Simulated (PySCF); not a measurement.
Single-point calculation of TaH₁₂O₇ (charge +2)

System: TaH₁₂O₇, charge +2, multiplicity 2.
Method: UKS PBE, Ta def2-SVP with ECP60, O def2-SVP, H def2-SVP; non-relativistic Hamiltonian with a scalar-relativistic core potential; density fitting (PySCF 2.14.0).

The run did not end well.

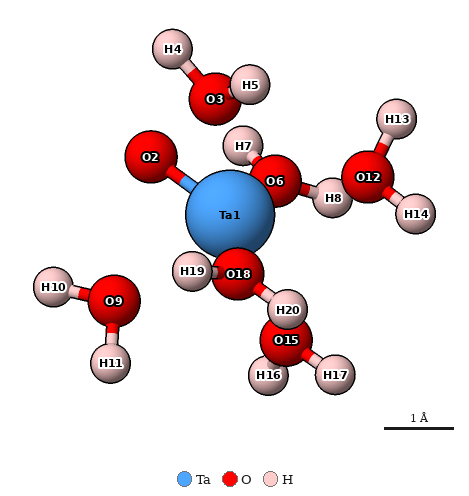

*The input geometry (ball-and-stick view, seen at a tilt; atoms are numbered from 1 in the order of the input). Sticks mark near contacts.*

**The input**
```python
mol = gto.M(atom='''
Ta     0.00000     0.00000     0.00000
O      0.00000     0.00000     1.56880
O      2.04270     0.00000     0.56710
H      2.40530     0.00000     1.46690
H      2.81720     0.00000    -0.01700
O     -1.02140     1.76910     0.56710
H     -1.20260     2.08300     1.46690
H     -1.40860     2.43980    -0.01700
O     -1.02140    -1.76910     0.56710
H     -1.20260    -2.08300     1.46690
H     -1.40860    -2.43980    -0.01700
O      0.82480     1.42850    -1.33170
H      1.29610     2.24500    -1.10320
H      0.81240     1.40720    -2.30150
O     -1.64950     0.00000    -1.33170
H     -2.59230     0.00000    -1.10320
H     -1.62490     0.00000    -2.30150
O      0.82480    -1.42850    -1.33170
H      1.29610    -2.24500    -1.10320
H      0.81240    -1.40720    -2.30150''',
    basis={'Ta': 'def2-SVP', 'O': 'def2-SVP', 'H': 'def2-SVP'},
    ecp={'Ta': 'def2-SVP'},
    charge=2, spin=1)
mf = dft.UKS(mol, xc='PBE')
mf.grids.atom_grid = (50, 194)  # f atoms: at least (60, 302), unpruned
mf = mf.density_fit()  # Ta def2-universal-JKFIT, O def2-universal-JKFIT, H def2-universal-JKFIT
mf.conv_tol = 1e-08; mf.max_cycle = 55
mf.kernel(dm0)
```

The script is an equivalent of the set-up of the self-consistent field. The run itself was carried out by a driver, which started from the orbitals of the step before it where there was one and computed the further properties.

Launched with:
```bash
OMP_NUM_THREADS=4 python <driver script>
```

**Log**
```
init E= -589.36969682155
  HOMO = -0.673751236747  LUMO = -0.65167261362  gap/eV = 0.60079
cycle= 1 E= -588.057797796377  delta_E= 1.31  |g|= 1.76  |ddm|= 3.21
  HOMO = -0.179324769099  LUMO = -0.178304282038  gap/eV = 0.02777
cycle= 2 E= -574.227366821515  delta_E= 13.8  |g|= 4.08  |ddm|= 8.27
  HOMO = -0.462391904496  LUMO = -0.452786530153  gap/eV = 0.26138
cycle= 3 E= -587.524571041805  delta_E= -13.3  |g|= 2.03  |ddm|= 8.06
  HOMO = -0.421973550674  LUMO = -0.407515013406  gap/eV = 0.39344
cycle= 4 E= -589.031462495166  delta_E= -1.51  |g|= 0.798  |ddm|=  1.1
  HOMO = -0.396009875896  LUMO = -0.374566296059  gap/eV = 0.58351
cycle= 5 E= -588.887475615632  delta_E= 0.144  |g|=  1.1  |ddm|= 1.36
  HOMO = -0.330908931487  LUMO = -0.329647282189  gap/eV = 0.03433
cycle= 6 E= -589.236153076516  delta_E= -0.349  |g|= 0.434  |ddm|= 2.54
  HOMO = -0.357475020587  LUMO = -0.342260633273  gap/eV = 0.41400
cycle= 7 E= -589.322315214384  delta_E= -0.0862  |g|= 0.185  |ddm|=  2.4
  HOMO = -0.340125301598  LUMO = -0.331039240442  gap/eV = 0.24724
cycle= 8 E= -589.333794662172  delta_E= -0.0115  |g|= 0.117  |ddm|= 0.217
  HOMO = -0.339194838765  LUMO = -0.33409676351  gap/eV = 0.13873
cycle= 9 E= -589.292584262574  delta_E= 0.0412  |g|= 0.236  |ddm|= 2.37
  HOMO = -0.339176195313  LUMO = -0.332675910327  gap/eV = 0.17688
cycle= 10 E= -589.339893533974  delta_E= -0.0473  |g|= 0.0626  |ddm|= 2.25
  HOMO = -0.338235878121  LUMO = -0.332475653946  gap/eV = 0.15674
...
cycle= 45 E= -589.343318998777  delta_E= -1.53e-07  |g|= 0.00472  |ddm|= 0.00165
  HOMO = -0.33909441685  LUMO = -0.232817700929  gap/eV = 2.89194
cycle= 46 E= -589.343320047555  delta_E= -1.05e-06  |g|= 0.00462  |ddm|= 0.00145
  HOMO = -0.339100604279  LUMO = -0.232811700377  gap/eV = 2.89227
cycle= 47 E= -589.343321698213  delta_E= -1.65e-06  |g|= 0.0044  |ddm|= 0.0015
  HOMO = -0.339092098121  LUMO = -0.232813258233  gap/eV = 2.89199
cycle= 48 E= -589.343322727015  delta_E= -1.03e-06  |g|= 0.00429  |ddm|= 0.00132
  HOMO = -0.339311117728  LUMO = -0.232789922967  gap/eV = 2.89859
cycle= 49 E= -589.343330186483  delta_E= -7.46e-06  |g|= 0.00279  |ddm|= 0.00461
  HOMO = -0.339239781941  LUMO = -0.23279158549  gap/eV = 2.89660
cycle= 50 E= -589.343331980568  delta_E= -1.79e-06  |g|= 0.00263  |ddm|= 0.0034
  HOMO = -0.339256586777  LUMO = -0.232793702746  gap/eV = 2.89700
cycle= 51 E= -589.3433342735  delta_E= -2.29e-06  |g|= 0.00213  |ddm|= 0.00347
  HOMO = -0.33922697152  LUMO = -0.232806850708  gap/eV = 2.89584
cycle= 52 E= -589.343335499  delta_E= -1.23e-06  |g|= 0.00192  |ddm|= 0.00294
  HOMO = -0.33927694397  LUMO = -0.232789919652  gap/eV = 2.89766
cycle= 53 E= -589.343337511255  delta_E= -2.01e-06  |g|= 0.00127  |ddm|= 0.00365
  HOMO = -0.339227356182  LUMO = -0.232801484541  gap/eV = 2.89600
cycle= 54 E= -589.343338295236  delta_E= -7.84e-07  |g|= 0.00114  |ddm|= 0.00294
  HOMO = -0.339253907262  LUMO = -0.232798612618  gap/eV = 2.89680
cycle= 55 E= -589.34333933081  delta_E= -1.04e-06  |g|= 0.000672  |ddm|= 0.00324
```

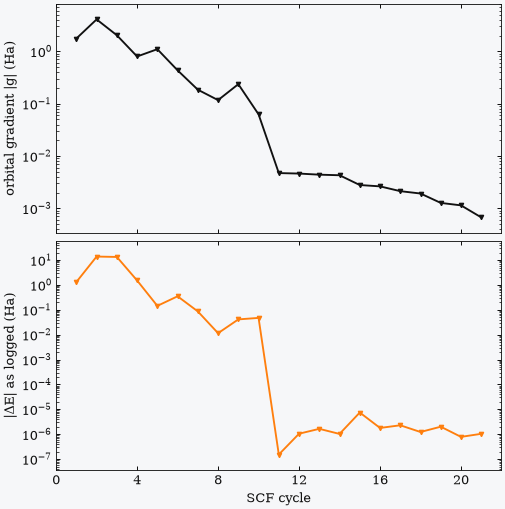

*Convergence of the self-consistent field: orbital gradient |g| and size of the energy change against the SCF cycle.*

All cycles printed in the log are drawn one after another.

```
SCF not converged.
```

**Outcome**

- outcome: not converged
- hardware: 4 threads of Arm Neoverse V2, 24 GiB of memory available, shared host
- wall time: 4.5 min (CPU time 18 min)
- peak memory: 2 GiB

**Diagnosis**

The run did not converge. Its last values aren't those of a finished run. The SCF reached its limit of 55 cycles.
